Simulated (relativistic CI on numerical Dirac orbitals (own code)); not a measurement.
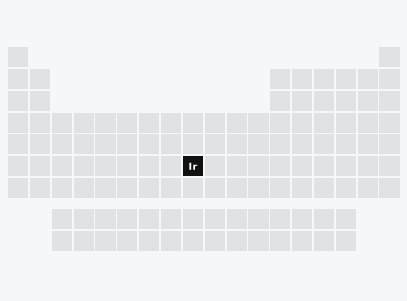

Fig. 1: The place of iridium in the periodic table.

# Relativistic CI calculation for Ir⁺

Ir⁺. Level asked for: Dirac-Coulomb-Breit CI, KLI orbitals optimised for each configuration, model QED (radiative potential, 1s self-energy scaled to tabulated hydrogen-like ionisation energies), numerical settings as typed (relativistic CI on numerical Dirac orbitals, in-house).

## The input
```
atom Ir  Z=77  charge=1  electrons=76
nucleus A=193  rms_radius_fm=5.4032
hamiltonian dirac-coulomb  breit=on  qed=on  c_scale=1
orbitals kli  potential=per-configuration
slater_scale 1
correlation none
mixing on
grid step=0.0125 r_max=129.7
scf mixing=0.4 start=green max_iterations=6 tolerance=2e-08 node_fill=0.05
configurations
  [Xe] 4f14 5d7 6s
  [Xe] 4f14 5d8
  [Xe] 4f14 5d6 6s2
  [Xe] 4f14 5d7 6p
  [Xe] 4f14 5d7 6d
end
```

Launched within a batch (the task file carries these settings):
```bash
python <driver script> task.json out
```

The program writes its results to a structured record and prints no log; tables and figures of this report are taken from that record.

## What the run reported

```tsv
quantity	value
outcome	not converged
hardware	1 CPU thread, shared host
```

## Diagnosis

The input is odd on purpose: iterations. The run did not meet its convergence test, so its last values are not results. Caveats: SCF of 1s2 2s2 2p6 3s2 3p6 3d10 4s2 4p6 4d10 4f14 5s2 5p6 5d7 6s did not converge.
